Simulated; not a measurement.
**C₃H₁₂InN₃ (SMILES C[NH][In]([NH]C)[NH]C): density, localisation and related maps**

Input

```
crystal:
  periodic: [false, false, false]
  atoms:
    - {symbol: C, position_ang: [0.588829, 2.982481, 0.418629]}
    - {symbol: N, position_ang: [0.580219, 1.866658, -0.501258]}
    - {symbol: In, position_ang: [-0.000566, -0.000587, -0.000639]}
    - {symbol: N, position_ang: [0.103357, -1.473924, -1.376382]}
    - {symbol: C, position_ang: [0.884829, -1.389997, -2.590308]}
    - {symbol: N, position_ang: [-1.082588, -0.284946, 1.679313]}
    - {symbol: C, position_ang: [-1.511422, -1.582004, 2.153596]}
    - {symbol: H, position_ang: [1.496434, 3.060562, 1.035476]}
    - {symbol: H, position_ang: [0.474759, 3.934803, -0.114119]}
    - {symbol: H, position_ang: [-0.260181, 2.909478, 1.104201]}
    - {symbol: H, position_ang: [1.301292, 1.946197, -1.201390]}
    - {symbol: H, position_ang: [0.031500, -2.420107, -1.035748]}
    - {symbol: H, position_ang: [0.863971, -0.368101, -2.979475]}
    - {symbol: H, position_ang: [1.942405, -1.670146, -2.474544]}
    - {symbol: H, position_ang: [0.463376, -2.028699, -3.376553]}
    - {symbol: H, position_ang: [-0.927198, 0.363563, 2.435433]}
    - {symbol: H, position_ang: [-1.756470, -2.228643, 1.306284]}
    - {symbol: H, position_ang: [-0.766942, -2.115881, 2.762730]}
    - {symbol: H, position_ang: [-2.425625, -1.500708, 2.754763]}
basis:
  gaussian: {orbitals: def2-TZVPP}
hamiltonian: {xc: pbe0, dispersion: d4}
output: {orbitals: {seedname: orbitals}}
```

Launched as:

```sh
dft run in.yaml --threads 2 --pin off --events-out ev --progress --plain --max-ram 22528MiB --backend cuda --devices 0, --max-vram 18GiB
```

Geometry: PBE0-D4/def2-TZVP; core potentials replace the inner electrons of In.

All numbers below come from RKS PBE0-D4/def2-TZVPP.

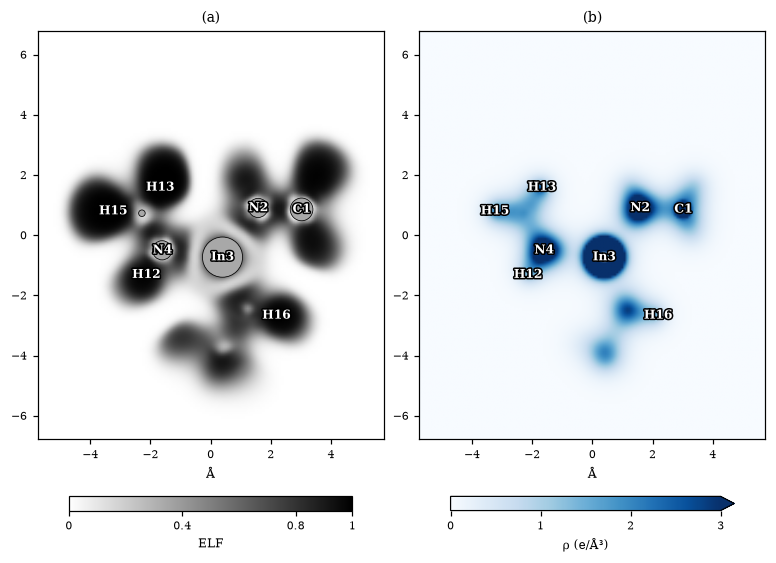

Figure 1. (a) electron localisation function; (b) electron density on the plane of atoms N2, In3 and N4. Grey discs cover the atomic cores in the ELF map.

Question: Interpret the plot.

Answer: Atoms in the plane: C, N, In and H.
C–N (1.45 Å): ρ at the midpoint is about 1.9 e/Å³; the ELF peaks at about 0.90 between the atoms, as expected for a covalent bond.
In–N (2.02 Å): ρ is about 0.79 e/Å³ halfway; the ELF peaks at about 0.85 in the valence shell of N, 0.6 Å from its nucleus, and drops to about 0.20 between the two atoms.
N–H (1.01 Å): the density is about 2.9 e/Å³ at the midpoint; the ELF climbs to about 1 towards the hydrogen, as it does in any bond to H: an ordinary covalent bond to hydrogen.

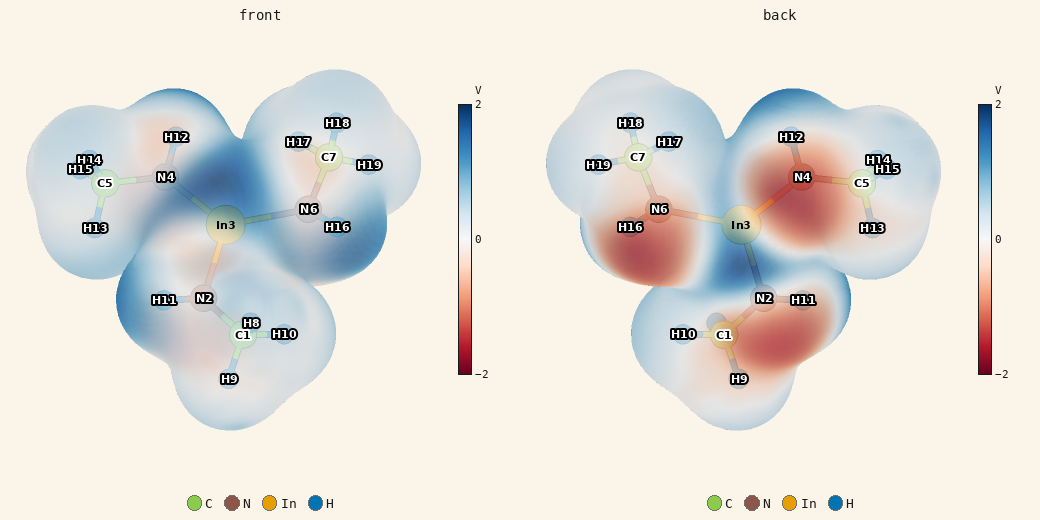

Figure 2. The electrostatic potential painted on the density surface at 0.002 e/bohr³, seen from the front and from behind; the colour scale runs from red (negative) to blue (positive).

Question: Describe the electrostatic potential map.

Answer: The most negative region (about −1.4 V) lies over N2, N4 and N6, the most positive (about +1.7 V) over In3.

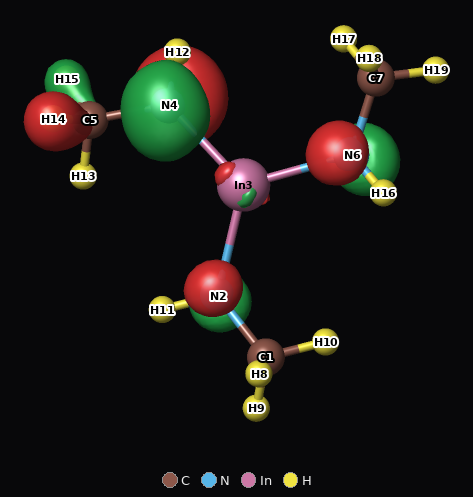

Figure 3. The HOMO at ±0.15 Å⁻³ᐟ² (green and red are the two phases), seen at a tilt.

Question: Describe this orbital and give its energy.

Answer: Its weight (Hirshfeld) is mainly on N4 (about 45 %), N2 (about 10 %), N6 (about 10 %) and In3 (about 10 %). It is one of a degenerate set, so its orientation is arbitrary. Its energy is −5.99 eV.

Time and hardware: the PBE0-D4/def2-TZVPP single point behind this (19 atoms in its input) took 2.3 s on one NVIDIA H100 GPU, with 2 threads of AMD EPYC 7R13. The host and GPU were shared, so the time is rough. The program was a development build.
